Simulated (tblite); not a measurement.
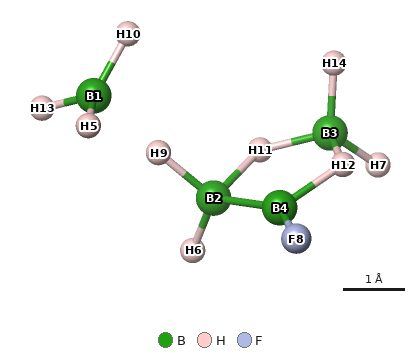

*The structure as given in the input (ball-and-stick view, seen at a tilt; atoms are numbered from 1 in the order of the input).*

# Saddle-point search of B$_{4}$H$_{9}$F

B$_{4}$H$_{9}$F (arachno-B4H10 (F for H, site b on B)), computed with GFN2-xTB saddle search (eigenvector following) and harmonic vibrations, gas phase (tblite 0.8.0).

**Input**
```
{"job": {"xc": "GFN2-xTB", "basis": "xTB", "kind": "saddle"}, "charge": 0, "multiplicity": 1}
B      0.082645     1.733132     1.645829
B     -0.304614    -0.720783     0.453332
B     -0.503609    -0.569497    -1.783585
B      1.044810    -1.121664    -0.338957
H      1.153444     1.478299     2.049492
H     -0.982899    -1.478375     1.045047
H     -0.993540    -1.466847    -2.357889
F      2.280771    -1.519812    -0.246896
H     -0.264186     0.361606     0.997464
H      0.009163     2.428240     0.702201
H     -1.080715    -0.428643    -0.664742
H      0.779607    -0.944694    -1.621931
H     -0.798616     1.769288     2.418371
H     -0.422260     0.479750    -2.297735
```

The first line tells a small driver script what to run in tblite; the rest is the geometry in Å.

Command:
```bash
OMP_NUM_THREADS=1 python <driver script> task.json out
```

**What the program printed**
```
step      E/eV     max force
  0    -387.31924   0.0534
  1    -387.32444   0.0654
  2    -387.32486   0.1451
  3    -387.32550   0.0355
  4    -387.32646   0.0191
  5    -387.32669   0.0481
  6    -387.32674   0.0083
  7    -387.32679   0.0162
  8    -387.32679   0.0184
  9    -387.32680   0.0119
 10    -387.32680   0.0022
lowest wavenumbers (cm-1): -20.8 48.0 81.2 159.2 234.5 283.0
```

**Trajectory as extended XYZ (Å, eV, eV/Å), 11 frames, from step=0 to step=10**
```
14
Properties=species:S:1:pos:R:3:forces:R:3 step=0 energy=-387.31924
B     0.0826    1.7331    1.6458    0.0010   0.0060  -0.0120
B    -0.3046   -0.7208    0.4533   -0.0030  -0.0240  -0.0030
B    -0.5036   -0.5695   -1.7836    0.0250   0.0010  -0.0020
B     1.0448   -1.1217   -0.3390   -0.0050  -0.0100  -0.0150
H     1.1534    1.4783    2.0495    0.0280   0.0350   0.0290
H    -0.9829   -1.4784    1.0450   -0.0080   0.0000   0.0050
H    -0.9935   -1.4668   -2.3579   -0.0020   0.0120   0.0070
F     2.2808   -1.5198   -0.2469   -0.0010   0.0060   0.0030
H    -0.2642    0.3616    0.9975   -0.0050  -0.0210  -0.0060
H     0.0092    2.4282    0.7022   -0.0030  -0.0260  -0.0230
H    -1.0807   -0.4286   -0.6647    0.0040   0.0140  -0.0040
H     0.7796   -0.9447   -1.6219   -0.0120   0.0070   0.0110
H    -0.7986    1.7693    2.4184   -0.0110   0.0010   0.0190
H    -0.4223    0.4798   -2.2977   -0.0090   0.0010  -0.0080
14
Properties=species:S:1:pos:R:3:forces:R:3 step=1 energy=-387.32444
B     0.0742    1.7312    1.6167    0.0160   0.0260  -0.0170
B    -0.2941   -0.7559    0.4695   -0.0010  -0.0010   0.0040
B    -0.5033   -0.5370   -1.7618    0.0070   0.0010   0.0000
B     1.0471   -1.1433   -0.3430    0.0010  -0.0040  -0.0090
H     1.1380    1.5243    2.0712   -0.0340   0.0260  -0.0170
H    -0.9833   -1.5173    1.0435    0.0000   0.0020  -0.0010
H    -1.0050   -1.4196   -2.3489    0.0010   0.0110   0.0050
F     2.2842   -1.5425   -0.2674   -0.0080   0.0020   0.0000
H    -0.2301    0.3104    1.0446   -0.0020  -0.0140  -0.0050
H     0.0174    2.3640    0.6260    0.0070  -0.0470   0.0450
H    -1.0700   -0.4130   -0.6354    0.0060   0.0030   0.0000
H     0.7778   -0.9226   -1.6178   -0.0040   0.0030   0.0100
H    -0.8319    1.8001    2.3604    0.0140  -0.0050  -0.0160
H    -0.4211    0.5213   -2.2576   -0.0020  -0.0020   0.0010
14
Properties=species:S:1:pos:R:3:forces:R:3 step=2 energy=-387.32486
B     0.0667    1.7290    1.5950    0.0040   0.0480   0.0170
B    -0.2778   -0.7769    0.4818    0.0040   0.0030  -0.0040
B    -0.5105   -0.5166   -1.7425    0.0000   0.0040  -0.0030
B     1.0533   -1.1533   -0.3526    0.0080  -0.0030  -0.0050
H     1.1039    1.5354    2.1217   -0.1150   0.0420  -0.0640
H    -0.9627   -1.5424    1.0552   -0.0020  -0.0020   0.0000
H    -1.0191   -1.3864   -2.3428    0.0030   0.0120   0.0080
F     2.2905   -1.5568   -0.2968   -0.0200   0.0060  -0.0020
H    -0.2034    0.2825    1.0680   -0.0040   0.0000   0.0030
H     0.0715    2.3218    0.5746    0.0090  -0.0780   0.1220
H    -1.0658   -0.4155   -0.6078    0.0060  -0.0010  -0.0060
H     0.7717   -0.9066   -1.6194   -0.0030   0.0020   0.0110
H    -0.8853    1.8336    2.2828    0.1090  -0.0210  -0.0830
H    -0.4329    0.5520   -2.2172    0.0000  -0.0130   0.0060
14
Properties=species:S:1:pos:R:3:forces:R:3 step=3 energy=-387.32550
B     0.0737    1.7279    1.6041    0.0060   0.0140  -0.0080
B    -0.2919   -0.7676    0.4756    0.0000  -0.0010   0.0020
B    -0.5045   -0.5259   -1.7527    0.0030   0.0020   0.0000
B     1.0476   -1.1463   -0.3434    0.0010  -0.0020  -0.0040
H     1.1299    1.5330    2.0795   -0.0200   0.0140  -0.0110
H    -0.9826   -1.5313    1.0447    0.0000   0.0000   0.0000
H    -1.0067   -1.4041   -2.3455    0.0000   0.0070   0.0020
F     2.2860   -1.5426   -0.2733   -0.0040  -0.0010  -0.0010
H    -0.2228    0.2935    1.0591    0.0000  -0.0070  -0.0010
H     0.0329    2.3379    0.6000    0.0030  -0.0260   0.0240
H    -1.0687   -0.4115   -0.6242    0.0030   0.0010   0.0010
H     0.7770   -0.9104   -1.6144   -0.0020   0.0010   0.0050
H    -0.8444    1.8112    2.3311    0.0100  -0.0030  -0.0120
H    -0.4255    0.5363   -2.2404    0.0000   0.0000   0.0030
14
Properties=species:S:1:pos:R:3:forces:R:3 step=4 energy=-387.32646
B     0.0689    1.7241    1.5810    0.0110   0.0070  -0.0110
B    -0.2932   -0.7840    0.4848    0.0000   0.0020   0.0010
B    -0.4980   -0.5060   -1.7396   -0.0020   0.0020  -0.0030
B     1.0461   -1.1579   -0.3367    0.0010  -0.0010  -0.0030
H     1.1367    1.5590    2.0404   -0.0080   0.0040  -0.0070
H    -0.9900   -1.5484    1.0454    0.0010   0.0010  -0.0010
H    -1.0015   -1.3716   -2.3499    0.0020   0.0080   0.0040
F     2.2820   -1.5624   -0.2689   -0.0020  -0.0010  -0.0010
H    -0.2168    0.2710    1.0784    0.0020  -0.0030  -0.0010
H    -0.0004    2.3097    0.5649    0.0010  -0.0140   0.0130
H    -1.0659   -0.4097   -0.6111    0.0020   0.0000  -0.0010
H     0.7815   -0.8973   -1.6038    0.0000   0.0000   0.0040
H    -0.8357    1.8089    2.3231   -0.0070   0.0010   0.0010
H    -0.4137    0.5647   -2.2079    0.0000  -0.0060   0.0050
14
Properties=species:S:1:pos:R:3:forces:R:3 step=5 energy=-387.32669
B     0.0579    1.7241    1.5621    0.0220   0.0130  -0.0060
B    -0.2898   -0.7955    0.4923   -0.0010   0.0020   0.0020
B    -0.4885   -0.4869   -1.7279   -0.0040   0.0000  -0.0080
B     1.0454   -1.1768   -0.3323    0.0100  -0.0030  -0.0020
H     1.1450    1.5955    1.9913   -0.0440   0.0040  -0.0190
H    -0.9951   -1.5566    1.0468    0.0010   0.0020  -0.0010
H    -1.0005   -1.3359   -2.3545    0.0060   0.0090   0.0060
F     2.2752   -1.6014   -0.2678   -0.0120   0.0040  -0.0020
H    -0.2025    0.2545    1.0933    0.0020   0.0010  -0.0020
H    -0.0583    2.2917    0.5390    0.0050  -0.0210   0.0370
H    -1.0583   -0.4034   -0.5999    0.0010  -0.0010  -0.0010
H     0.7863   -0.8960   -1.5953    0.0010  -0.0010   0.0010
H    -0.8268    1.7961    2.3305    0.0130   0.0020  -0.0100
H    -0.3899    0.5907   -2.1774    0.0000  -0.0110   0.0040
14
Properties=species:S:1:pos:R:3:forces:R:3 step=6 energy=-387.32674
B     0.0608    1.7261    1.5740    0.0040   0.0020  -0.0020
B    -0.2876   -0.7883    0.4882    0.0000   0.0000   0.0000
B    -0.4936   -0.4968   -1.7338   -0.0010   0.0010  -0.0010
B     1.0467   -1.1704   -0.3376    0.0030  -0.0010   0.0000
H     1.1360    1.5823    2.0229   -0.0070   0.0020  -0.0040
H    -0.9893   -1.5496    1.0469    0.0010   0.0000   0.0000
H    -1.0056   -1.3528   -2.3502    0.0010   0.0030   0.0020
F     2.2784   -1.5886   -0.2740   -0.0040   0.0000  -0.0010
H    -0.2030    0.2639    1.0854    0.0010  -0.0010   0.0000
H    -0.0289    2.3020    0.5545    0.0000  -0.0050   0.0050
H    -1.0594   -0.4038   -0.6046    0.0010   0.0000   0.0000
H     0.7826   -0.9016   -1.6022    0.0000   0.0000   0.0010
H    -0.8379    1.8014    2.3248    0.0010   0.0000  -0.0020
H    -0.3991    0.5763   -2.1941    0.0000  -0.0020   0.0020
14
Properties=species:S:1:pos:R:3:forces:R:3 step=7 energy=-387.32679
B     0.0557    1.7262    1.5658    0.0050   0.0050  -0.0010
B    -0.2869   -0.7930    0.4913    0.0000   0.0000   0.0000
B    -0.4884   -0.4885   -1.7291   -0.0010   0.0000  -0.0020
B     1.0460   -1.1790   -0.3349    0.0030  -0.0010   0.0000
H     1.1413    1.5988    1.9955   -0.0140   0.0020  -0.0060
H    -0.9928   -1.5524    1.0473    0.0000   0.0010   0.0000
H    -1.0040   -1.3368   -2.3531    0.0010   0.0020   0.0010
F     2.2747   -1.6064   -0.2720   -0.0030   0.0010   0.0000
H    -0.1977    0.2573    1.0912    0.0010   0.0000   0.0000
H    -0.0602    2.2951    0.5447    0.0020  -0.0080   0.0140
H    -1.0560   -0.4012   -0.6005    0.0000   0.0000   0.0000
H     0.7852   -0.9018   -1.5981    0.0000   0.0000   0.0000
H    -0.8301    1.7942    2.3329    0.0070   0.0000  -0.0060
H    -0.3867    0.5875   -2.1809    0.0000  -0.0030   0.0010
14
Properties=species:S:1:pos:R:3:forces:R:3 step=8 energy=-387.32679
B     0.0547    1.7265    1.5654    0.0000   0.0050   0.0030
B    -0.2897   -0.7924    0.4908    0.0000  -0.0010   0.0000
B    -0.4846   -0.4879   -1.7302    0.0000   0.0000   0.0000
B     1.0446   -1.1812   -0.3319   -0.0010   0.0000   0.0000
H     1.1491    1.6039    1.9736   -0.0150   0.0030  -0.0050
H    -0.9984   -1.5502    1.0453    0.0000   0.0000   0.0000
H    -1.0001   -1.3349   -2.3556    0.0000  -0.0010  -0.0010
F     2.2721   -1.6112   -0.2658    0.0010   0.0000   0.0000
H    -0.2001    0.2580    1.0904    0.0000   0.0010   0.0000
H    -0.0841    2.2977    0.5484    0.0010  -0.0080   0.0150
H    -1.0553   -0.3997   -0.6032    0.0000   0.0000   0.0000
H     0.7878   -0.9036   -1.5958    0.0000   0.0000   0.0000
H    -0.8166    1.7869    2.3500    0.0140   0.0000  -0.0120
H    -0.3796    0.5879   -2.1813    0.0000   0.0010   0.0000
14
Properties=species:S:1:pos:R:3:forces:R:3 step=9 energy=-387.32680
B     0.0539    1.7264    1.5638    0.0010   0.0030   0.0010
B    -0.2927   -0.7928    0.4908    0.0000   0.0000   0.0000
B    -0.4808   -0.4863   -1.7305    0.0000   0.0000   0.0000
B     1.0432   -1.1834   -0.3285    0.0000   0.0000   0.0000
H     1.1565    1.6097    1.9506   -0.0110   0.0020  -0.0040
H    -1.0042   -1.5495    1.0432    0.0000   0.0000   0.0000
H    -0.9959   -1.3317   -2.3585    0.0000   0.0000   0.0000
F     2.2697   -1.6159   -0.2593    0.0000   0.0000   0.0000
H    -0.2028    0.2574    1.0908    0.0000   0.0010   0.0000
H    -0.1079    2.2983    0.5509    0.0020  -0.0050   0.0100
H    -1.0546   -0.3984   -0.6051    0.0000   0.0000   0.0000
H     0.7905   -0.9043   -1.5929    0.0000   0.0000   0.0000
H    -0.8022    1.7806    2.3650    0.0080   0.0000  -0.0070
H    -0.3726    0.5899   -2.1802    0.0000  -0.0010   0.0000
14
Properties=species:S:1:pos:R:3:forces:R:3 step=10 energy=-387.32680
B     0.0543    1.7266    1.5647    0.0010   0.0010   0.0000
B    -0.2878   -0.7932    0.4915    0.0000   0.0000   0.0000
B    -0.4859   -0.4872   -1.7290    0.0000   0.0000   0.0000
B     1.0453   -1.1814   -0.3334    0.0000   0.0000   0.0000
H     1.1448    1.6038    1.9818   -0.0020   0.0000  -0.0010
H    -0.9956   -1.5515    1.0465    0.0000   0.0000   0.0000
H    -1.0022   -1.3336   -2.3547    0.0000   0.0000   0.0000
F     2.2729   -1.6117   -0.2693   -0.0010   0.0000   0.0000
H    -0.1977    0.2569    1.0915    0.0000   0.0000   0.0000
H    -0.0757    2.2954    0.5459    0.0000  -0.0010   0.0020
H    -1.0550   -0.4001   -0.6012    0.0000   0.0000   0.0000
H     0.7867   -0.9031   -1.5967    0.0000   0.0000   0.0000
H    -0.8227    1.7902    2.3417    0.0010   0.0000  -0.0010
H    -0.3814    0.5891   -2.1793    0.0000  -0.0010   0.0000
```

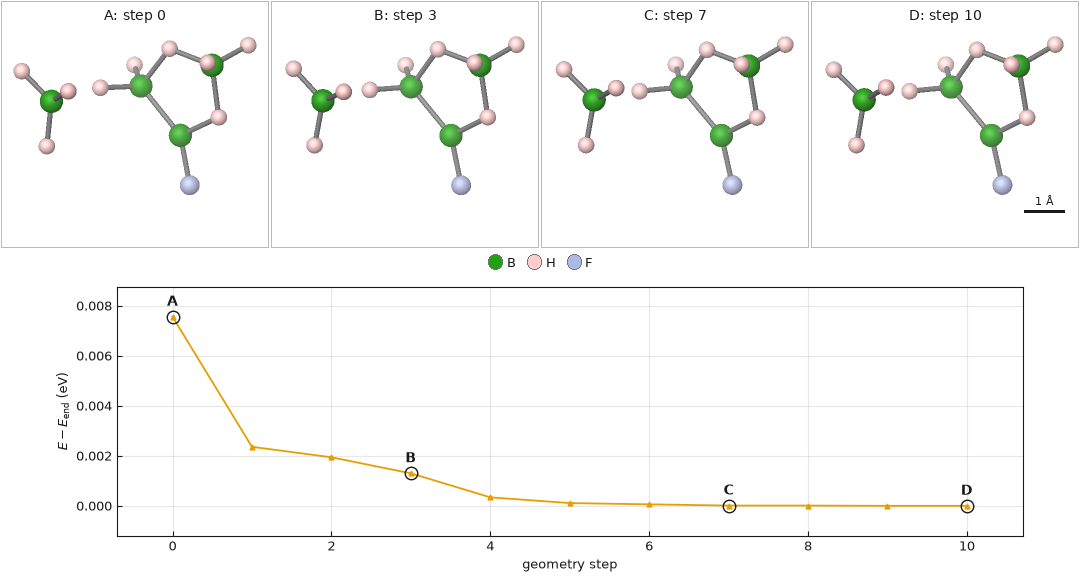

*Frames of the saddle-point search (ball-and-stick view, seen at a tilt) above the curves, on which the letters mark them (steps are counted from 0).*

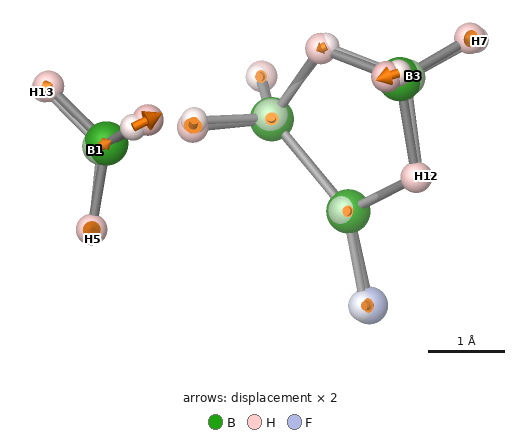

*Start (faint) and end (solid) with the displacements as orange arrows, magnified 2 times (ball-and-stick view, seen at a tilt). The two geometries are laid on each other by the best rigid fit.*

After 10 geometry steps the energy has fallen by 0.008 eV. Largest force component: 0.035 eV/Å at the start, 0.002 eV/Å at the end. The largest move after the best rigid fit is that of H10, 0.22 Å. By element the largest moves are H 0.22 Å, B 0.10 Å, F 0.10 Å. (Atoms are counted from 1 in the order of the input.)

**Key numbers**

```json
{"quantity": "outcome", "value": "converged"}
{"quantity": "total energy", "value": "−387.3268 eV"}
{"quantity": "point group", "value": "C1"}
{"quantity": "hardware", "value": "1 CPU thread, shared host"}
{"quantity": "wall time", "value": "1.7 s"}
{"quantity": "peak memory", "value": "0.19 GiB"}
```

Hardware used: one thread of Arm Neoverse V1. The machine was shared with other jobs.
